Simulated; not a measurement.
**The unslipped end of a generalised stacking fault on (110) of a KCl-RbCl solid solution (80 atoms): geometry optimisation**

Wanted: the relaxed structure of the unslipped end of a generalised stacking fault on (110) of a KCl-RbCl solid solution (80 atoms) and its electronic structure.

Program: an electronic-structure code. Level of theory: Kohn-Sham DFT, PBE, PAW (set soft_2), plane waves. Results are calculated unless marked as measured.

### Step 1. The structure

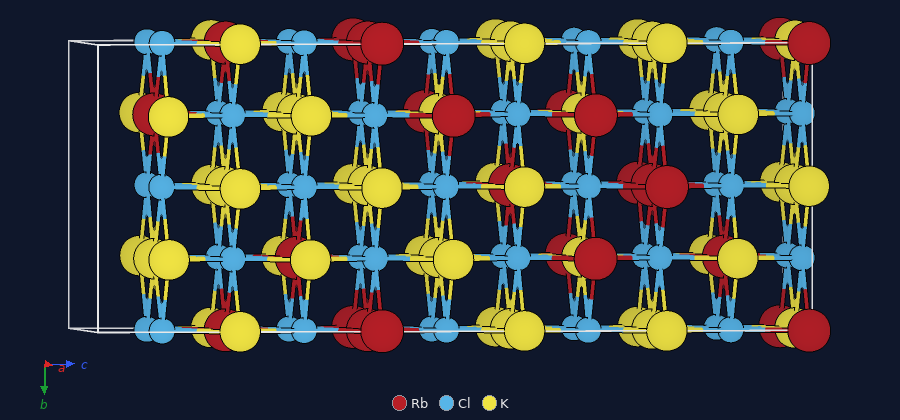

The cell as given, from the side, with the c axis across the page (rubidium red, chlorine blue, potassium yellow). Some periodic images of atoms are drawn too.

The cell holds 80 atoms: 13 Rb, 40 Cl and 27 K. Cell: a = 7.339 Å, b = 10.379 Å, c = 26.049 Å, α = 90.0°, β = 90.0°, γ = 90.0°. It derives from KCl and RbCl. CsCl-type KCl lattice (a = 3.6697 Å, the value set for the mixture), cell with z along [110], 2 x 2 x 5 periods; the third cell vector is tilted by 0.000 of [001] and lengthened by 0.1 Å, so the stacking has no slip; displaced by a Gaussian of 0.01 Å; 13 of 40 K sites given to Rb at random (lattice constant by Vegard's rule between KCl and RbCl).

What the set-up can't give: Atoms were free to move along the slip, so the relaxation can undo part or all of it. The host structure and its lattice constant were typed by rule, without a check against the phase diagram.

### Step 2. Single point at the start

The forces at the start show how far the geometry lies from a minimum of this functional.

File input.yaml:

```yaml
crystal:
  lattice:
    - [7.3394, 0.0, 0.0]
    - [0.0, 10.37948, 0.0]
    - [0.0, 0.0, 26.0487]
  atoms:
    - { symbol: Rb, position: [0.99915, 0.00092, 0.99566] }
    - { symbol: Cl, position: [0.24938, 0.00062, 0.09925] }
    - { symbol: K, position: [0.50061, 0.99894, 0.99608] }
    - { symbol: Cl, position: [0.75145, 0.9991, 0.09992] }
    [... 70 atom lines left out ...]
    - { symbol: K, position: [0.50105, 0.24925, 0.89615] }
    - { symbol: Cl, position: [0.74917, 0.2492, 0.99604] }
    - { symbol: K, position: [0.00091, 0.74971, 0.89558] }
    - { symbol: Cl, position: [0.249, 0.74949, 0.99572] }
    - { symbol: Rb, position: [0.50161, 0.75033, 0.89632] }
    - { symbol: Cl, position: [0.7523, 0.75161, 0.99571] }
kpoints:
  mp_grid: { grid: [2, 1, 1] }
hamiltonian:
  xc: pbe
scf:
  occupations: { method: gaussian, width: 0.025 }
output:
  forces: true
  stress: true
  populations: true
  dos:
    method: { smearing: { sigma: 0.08 } }
    de: 0.1
    projected: { site_lists: { Cl: [Cl], K: [K], Rb: [Rb] } }
  eigenvalues: true
```

Run with:

```bash
dft run input.yaml --threads 8 --pin off --max-ram 15872MiB --backend cpu --events-out ev --progress --plain --runs-dir out
```

The job ended after 34 s (8 threads of Arm Neoverse V2, shared host; peak memory 6.8 GiB; 4.4 min of CPU time).

Numbers from this run:

```
free energy                                      : -127321.7716 eV
free energy per atom                             : -1591.5221 eV/atom
SCF cycles                                       : 6
pressure                                         : 4.845 GPa
r.m.s. force component                           : 0.1018 eV/Å
longest force                                    : 0.3584 eV/Å
Fermi energy                                     : 6.466 eV
gap (highest filled to lowest empty level) : 5.572 eV
spilling of the projection                       : 0.004337
```

The r.m.s. force component of 0.10 eV/Å and the pressure of 4.8 GPa set the starting point.

Length of the force by element:

| element | coordination | atoms | mean length of the force (eV/Å) | spread | least | most |
| --- | --- | --- | --- | --- | --- | --- |
| Cl | all | 40 | 0.231 | 0.0642 | 0.123 | 0.358 |
| K | all | 27 | 0.0551 | 0.0282 | 0.0071 | 0.119 |
| Rb | all | 13 | 0.0684 | 0.0452 | 0.0237 | 0.189 |

### Step 3. Relaxation

With the cell held, the atoms are moved downhill towards a nearby minimum.

input.yaml, the sections that differ from step 2:

```yaml
output:
  forces: true
relax:
  f_tol: 0.05
  max_steps: 98
# crystal, kpoints, hamiltonian, scf: as in step 2
```

Elapsed: 43 s, on 8 threads; peak memory 6.8 GiB.

Step by step:

```
step  energy less that of the first step (eV)  largest force component (eV/Å)
   1                                   0.0000                          0.3002
   2                                  -0.3008                          0.1148
   3                                  -0.3347                          0.0109
```

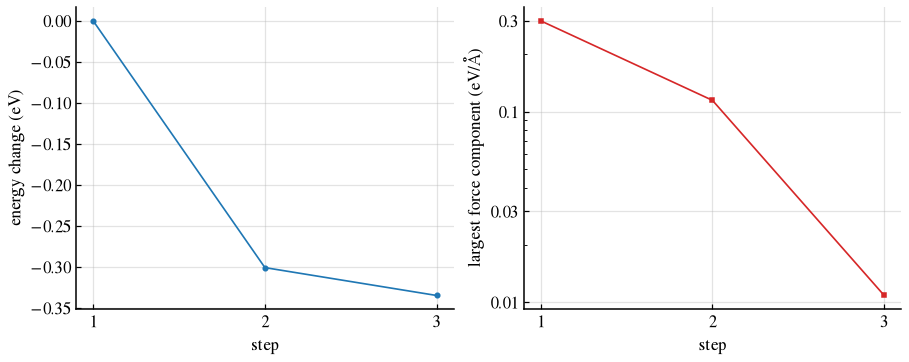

Energy and largest force along the relaxation.

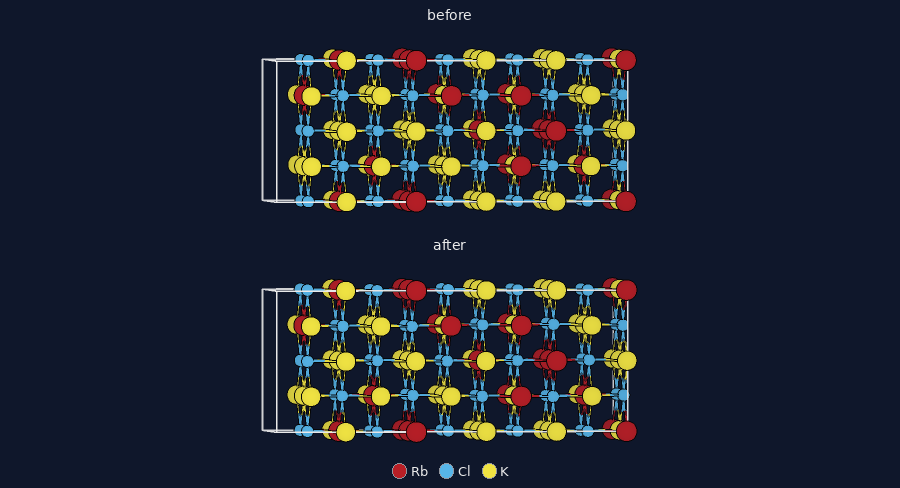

The structure before and after the relaxation, drawn at the same scale.

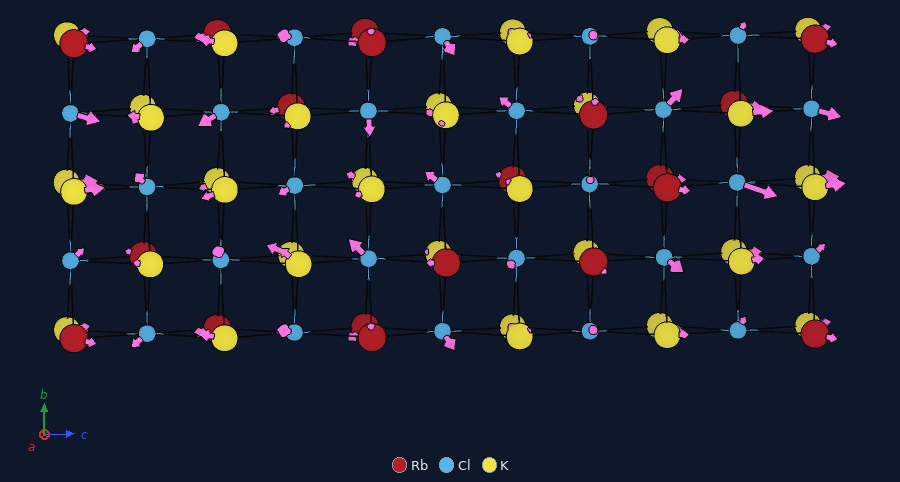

Displacements in the relaxation, exaggerated; the longest in the cell stands for 0.14 Å. Drawn is a slice 4 Å thick, seen along the normal of the bc plane.

The atoms that moved most (Å):

```
atom      dx      dy      dz  length
Cl70  -0.036  -0.044   0.131   0.143
Cl80  -0.020  -0.049   0.094   0.108
Cl72   0.010  -0.022   0.101   0.104
Cl78   0.012  -0.028   0.094   0.098
Cl60  -0.029  -0.070   0.060   0.097
Cl16   0.043   0.039  -0.073   0.093
  K7   0.019   0.002   0.087   0.089
Cl26   0.032   0.058  -0.059   0.089
```

The relaxation changed the energy by -4.18 meV/atom, and atoms moved by 0.06 Å r.m.s., 0.14 Å at most.

### Step 4. Local order after relaxation

Bonds before and after, by the cutoffs listed below:

```
 pair  bonds before  bonds after  mean before (Å)  mean after (Å)  spread before (Å)  spread after (Å)
 Cl-K           216          216            3.183           3.168              0.024             0.024
Cl-Rb           104          104            3.181           3.212              0.020             0.016
```

Density 3.00 g/cm³, 24.80 Å³ an atom.

g(r), total and by pair (bins of 0.2 Å):

```csv
r (Å),total,Cl-Cl,Cl-K,Cl-Rb,K-K,K-Rb,Rb-Rb
3.10,5.35,0.00,14.20,3.46,0.00,0.00,0.00
3.30,2.44,0.00,1.54,11.80,0.00,0.00,0.00
3.50,0.23,0.93,0.00,0.00,0.00,0.00,0.00
3.70,4.12,7.73,0.00,0.00,8.51,9.29,7.62
3.90,0.03,0.14,0.00,0.00,0.00,0.00,0.00
4.10,0.00,0.00,0.00,0.00,0.00,0.00,0.00
4.30,0.00,0.00,0.00,0.00,0.00,0.00,0.00
4.50,0.00,0.00,0.00,0.00,0.00,0.00,0.00
4.70,0.00,0.00,0.00,0.00,0.00,0.00,0.00
4.90,0.00,0.00,0.00,0.00,0.00,0.00,0.00
5.10,2.58,4.69,0.00,0.00,6.40,5.65,2.44
5.30,1.81,4.09,0.00,0.00,2.38,3.21,6.15
5.50,0.00,0.00,0.00,0.00,0.00,0.00,0.00
5.70,0.00,0.00,0.00,0.00,0.00,0.00,0.00
5.90,0.00,0.00,0.00,0.00,0.00,0.00,0.00
6.10,6.37,0.00,12.75,12.77,0.00,0.00,0.00
6.30,1.65,2.85,0.04,0.00,3.33,4.77,0.92
6.50,0.31,1.04,0.00,0.00,0.10,0.11,0.91
6.70,0.00,0.00,0.00,0.00,0.00,0.00,0.00
6.90,0.00,0.00,0.00,0.00,0.00,0.00,0.00
7.10,0.00,0.00,0.00,0.00,0.00,0.00,0.00
7.30,1.04,1.95,0.00,0.00,2.62,1.33,4.00
7.50,0.06,0.25,0.00,0.00,0.00,0.00,0.00
7.70,0.00,0.00,0.00,0.00,0.00,0.00,0.00
7.90,1.63,0.00,2.97,3.88,0.00,0.00,0.00
```

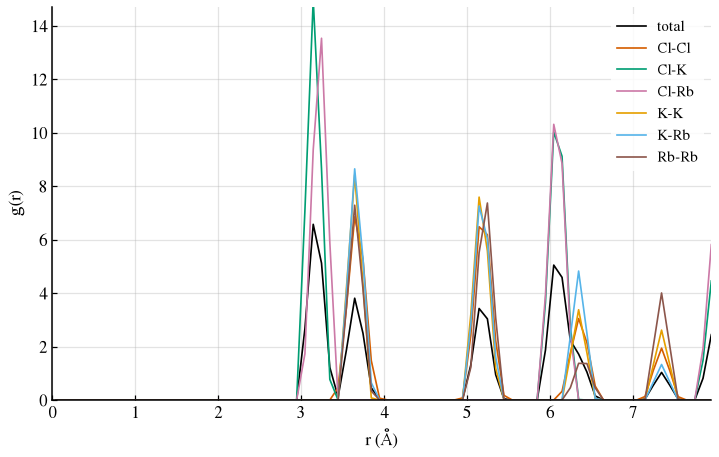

Pair distribution functions, lightly smoothed, with peaks cut at 14.

Bonds by pair of elements; cutoffs follow the first minimum of g(r), held within bounds set by covalent radii, and pairs that aren't listed don't count as bonded:

| pair A-B | cutoff (Å) | bonds | mean length (Å) | spread (Å) | shortest (Å) | B about A | A about B |
| --- | --- | --- | --- | --- | --- | --- | --- |
| Cl-K | 3.62 | 216 | 3.17 | 0.024 | 3.12 | 5.4 | 8 |
| Cl-Rb | 3.62 | 104 | 3.21 | 0.016 | 3.18 | 2.6 | 8 |

How many atoms have how many bonded neighbours:

```csv
element,mean,8
Cl,8,40
K,8,27
Rb,8,13
```

Bond angles (no mean is given where the spread exceeds 20°):

```csv
angle,count,mean (°),spread (°)
Cl-K-Cl,756,-,-
K-Cl-Rb,524,-,-
K-Cl-K,494,-,-
Cl-Rb-Cl,364,-,-
Rb-Cl-Rb,102,-,-
```

By these cutoffs all Cl atoms have 8, all K atoms have 8 and all Rb atoms have 8 bonded neighbours.

### Step 5. Single point at the relaxed geometry

One more single point at the end of the walk gives the fuller output and checks the residual forces.

File input.yaml:

```yaml
crystal:
  lattice:
    - [7.3394, 0.0, 0.0]
    - [0.0, 10.37948, 0.0]
    - [0.0, 0.0, 26.0487]
  atoms:
    - { symbol: Rb, position: [0.00012, 0.99976, 0.99747] }
    - { symbol: Cl, position: [0.24778, 0.99715, 0.09757] }
    - { symbol: K, position: [0.5001, 0.99981, 0.998] }
    - { symbol: Cl, position: [0.75282, 0.99713, 0.0976] }
    [... 70 atom lines left out ...]
    - { symbol: K, position: [0.50008, 0.24943, 0.89879] }
    - { symbol: Cl, position: [0.74969, 0.25245, 0.99718] }
    - { symbol: K, position: [0.00015, 0.75045, 0.8989] }
    - { symbol: Cl, position: [0.25057, 0.74681, 0.99932] }
    - { symbol: Rb, position: [0.50013, 0.74979, 0.89887] }
    - { symbol: Cl, position: [0.7496, 0.74685, 0.99933] }
kpoints:
  mp_grid: { grid: [2, 1, 1] }
hamiltonian:
  xc: pbe
scf:
  occupations: { method: gaussian, width: 0.025 }
output:
  forces: true
  stress: true
  populations: true
  dos:
    method: { smearing: { sigma: 0.1 } }
    de: 0.1
    projected: { site_lists: { Cl: [Cl], K: [K], Rb: [Rb] } }
  eigenvalues: true
  write_density: true
  write_potential: true
  volumetric_format: npy
```

The job ended after 36 s (8 threads; peak memory 6.8 GiB; 4.7 min of CPU time).

Read from the output:

```
free energy                                      : -127322.1063 eV
free energy per atom                             : -1591.5263 eV/atom
SCF cycles                                       : 6
pressure                                         : 4.754 GPa
r.m.s. force component                           : 0.00302 eV/Å
longest force                                    : 0.01083 eV/Å
Fermi energy                                     : 6.477 eV
gap (highest filled to lowest empty level) : 5.586 eV
spilling of the projection                       : 0.004333
```

Löwdin charges by element (they lack the spilled electrons, 0.035 e an atom on average):

| element | coordination | atoms | mean charge (e) | spread | least | most |
| --- | --- | --- | --- | --- | --- | --- |
| Cl | all | 40 | -0.699 | 5.0e-4 | -0.700 | -0.698 |
| K | all | 27 | 0.754 | 0.0055 | 0.743 | 0.762 |
| Rb | all | 13 | 0.798 | 0.0052 | 0.788 | 0.805 |

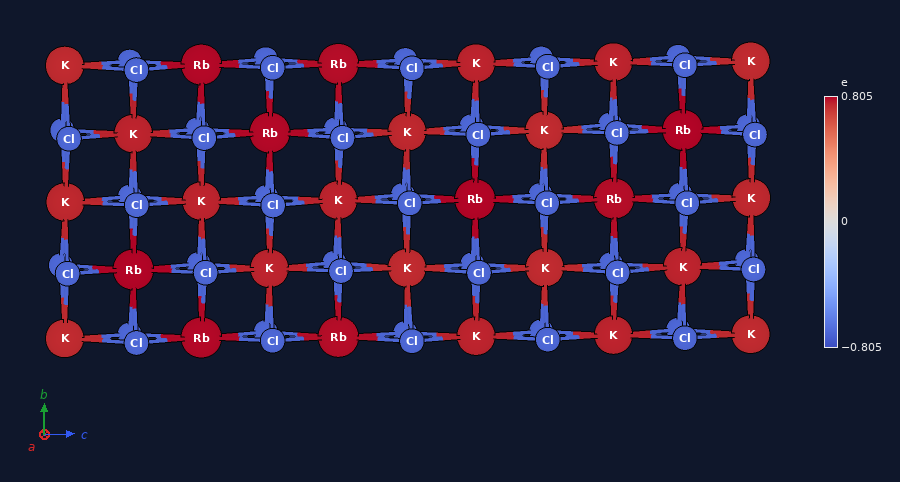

Atoms coloured by Löwdin charge. Drawn is a slice 4 Å thick, seen along the normal of the bc plane.

States in the cell by windows of 1 eV, zero at the Fermi level; the larger projections on atomic orbitals stand beside the total:

```
from (eV)  to (eV)  total   Cl p   K s
      -10       -6    0.0    0.0   0.0
       -6       -5    0.4    0.3   0.0
       -5       -4   85.3   79.2   2.5
       -4       -3  136.5  131.9   0.8
       -3       -2   17.9   17.7   0.0
       -2        2    0.0    0.0   0.0
        2        3    1.0    0.0   0.5
        3        4   16.4    0.2   3.7
        4        5   63.3    1.5  11.8
```

Between -26 and -10 eV lie 320 more states.

The stored curve holds about 560 of the 640 electrons; the rest, give or take the few that broadening carries across the Fermi level, lie in deeper levels below its range.

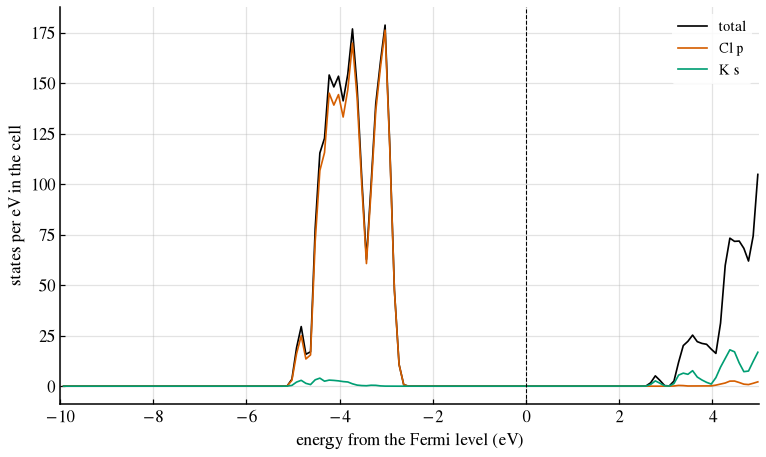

Total and projected density of states, with the broadening of the input.

The levels nearest the highest filled one (over half full), pooled over k-points and spins:

| level less the highest filled one (eV) | occupation |
| --- | --- |
| -0.0746 | 2 |
| -0.0647 | 2 |
| -0.0594 | 2 |
| -0.054 | 2 |
| -0.0469 | 2 |
| 0 | 2 |
| 5.59 | 0 |
| 6.09 | 0 |
| 6.11 | 0 |
| 6.21 | 0 |
| 6.22 | 0 |
| 6.24 | 0 |

Mean Löwdin charges: Cl -0.70, K +0.75, Rb +0.80 e (they miss 0.43 % of the electrons, so they add up to more than the cell's charge).

### Step 6. Outcome

```yaml
energy_change_in_the_relaxation: -4.184 meV/atom
r_m_s_displacement: 0.06 Å
largest_displacement: 0.143 Å
free_energy_per_atom: -1591.5263 eV/atom
density: 3 g/cm³
pressure: 4.754 GPa
r_m_s_force_component: 0.00302 eV/Å
spacing_of_highest_filled_and_lowest_empty_level: 5.586 eV
wall_time_of_the_3_dft_runs: 1.9 min
```

What this shows: Relaxation lowers the energy by 4.18 meV/atom and moves atoms by 0.06 Å r.m.s.; the r.m.s. force component goes from 0.10 to 0.0030 eV/Å, the pressure goes from 4.8 to 4.8 GPa, and the gap from 5.57 to 5.59 eV. By the final cutoffs no bond was broken or made. From the first step to the last the energy fell by 0.335 eV, and the largest move was 0.14 Å (Cl70). The Cl-Rb bonds change most in mean length: from 3.181 Å (spread 0.020) to 3.212 Å (spread 0.016). With the cutoffs above, all Cl atoms have 8, all K atoms have 8 and all Rb atoms have 8 bonded neighbours. Between filled and empty levels lie 5.59 eV on the run's k-points; the mesh holds the band edges only if they fold onto it, so the gap at this level can be narrower or closed, while semilocal functionals tend to narrow gaps against experiment.

**Limits.** Atoms were free to move along the slip, so the relaxation can undo part or all of it. The pressure of 4.8 GPa shows the cell to be compressed for this functional.

[Logs are printed without paths, hosts, clocks, repeated set-up lines and the standing remarks that a program may print on its own settings, such as how far it seeks lower states.]

[Hosts, paths, dates, database ids (printed as entryN), source tags and the programs' standing remarks are cut or masked in the printed files.]
